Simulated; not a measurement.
# How the atoms sit in CuF

CuF in the hexagonal space group P6₃/mmc, a = 2.722 Å and c = 6.470 Å. This is the relaxed structure, by PBEsol.

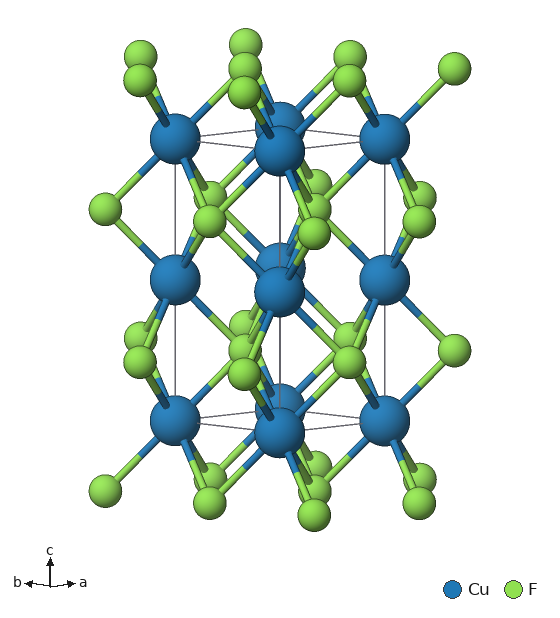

Thin lines mark the conventional cell. Atoms beyond the cell are drawn where they complete the neighbours of those inside.

## Questions

1. How many F atoms surround each Cu, and how far away?
2. And seen from F: to which atoms is it bound?
3. Which formula do these two numbers give?

## Answers

1. Six F, 2.26 Å away.
2. To six Cu.
3. Each Cu has 6 bonds to F and each F has 6 to Cu, so there is 6/6 = 1 F for each Cu: CuF.

This arrangement was built for the calculation; it isn't taken from a measured crystal.

The run (cell relaxation, PBEsol, CuF, 4 atoms, k-mesh 15×15×8, cutoff 420 eV) took 92 s on 4 threads of Arm Neoverse V2, shared host.
